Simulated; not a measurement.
System: Rh(111) monolayer.

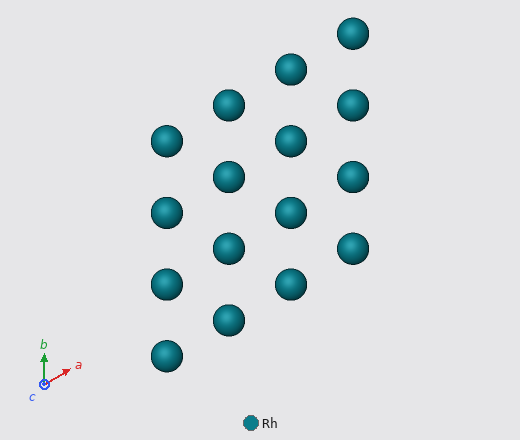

The structure (rhodium blue). 4×4×1 cells are drawn.

The cell holds 1 atom: 1 Rh. Cell: a = 2.687 Å, b = 2.687 Å, c = 18.000 Å, α = 90.0°, β = 90.0°, γ = 60.0°. Vacuum lies along c.

```
Rh
1.0
     2.68701    0.00000    0.00000
     1.34350    2.32702    0.00000
     0.00000    0.00000   18.00000
Rh
1
Direct
  0.66667 0.66667 0.50000
```

Computed with an electronic-structure code: plane-wave DFT, PBE, built-in PAW. Settings: metal Rh, face 111, setting 1 layer. The main runs have no spin polarisation; a magnetic state could lie lower and would change these results.

Running mean over 2.194 Å of the planar mean; the ramp of the sawtooth is left out.

Predict the electron's electrostatic potential energy less the Fermi level against z.

In the vacuum the potential turns flat, and its height over the Fermi level, 5.92 eV, is the work function of the face beside that plateau.

Table of electron's electrostatic potential energy less the Fermi level by z:

```tsv
z (Å)	electron's electrostatic potential energy less the Fermi level (eV)
3	5.92
4	5.92
5	5.92
6	5.86
7	4.91
8	-4.98
9	-12.0
10	-4.98
11	4.91
12	5.86
13	5.92
14	5.92
15	5.92
```

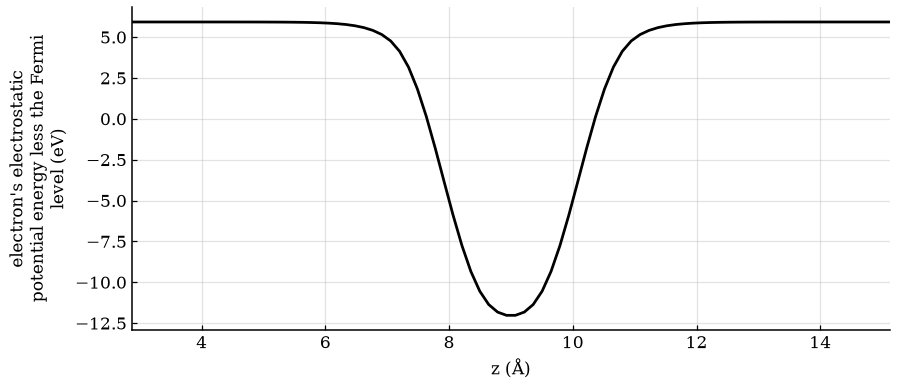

Electron's electrostatic potential energy less the Fermi level against z.

Wall times in the study that this comes from, which may hold more runs than are used here (SCF, PBE, Rh, k-mesh 17×17×1, cutoff 420 eV), all on 2 threads of Arm Neoverse N1, shared host:

| atoms | runs | wall time |
| --- | --- | --- |
| 1 | 1 | 7.1 s |
| 2 | 1 | 13 s |
| 3 | 1 | 20 s |
| 4 | 1 | 33 s |
| 5 | 1 | 43 s |
| 6 | 1 | 61 s |
| 8 | 1 | 96 s |
| 10 | 1 | 2.5 min |
| 13 | 1 | 4.3 min |
| 7 | 3 | 58 to 89 s each |

[Logs are printed without paths, hosts, clocks, repeated set-up lines and the standing remarks that a program may print on its own settings, such as how far it seeks lower states.]

[Hosts, paths, dates, database ids (printed as entryN), source tags and the programs' standing remarks are cut or masked in the printed files.]

[Maps of the electrostatic potential energy from the program leave out the sawtooth potential of an applied field or a dipole correction, so their vacuum need not be flat; planar profiles and work functions include it.]
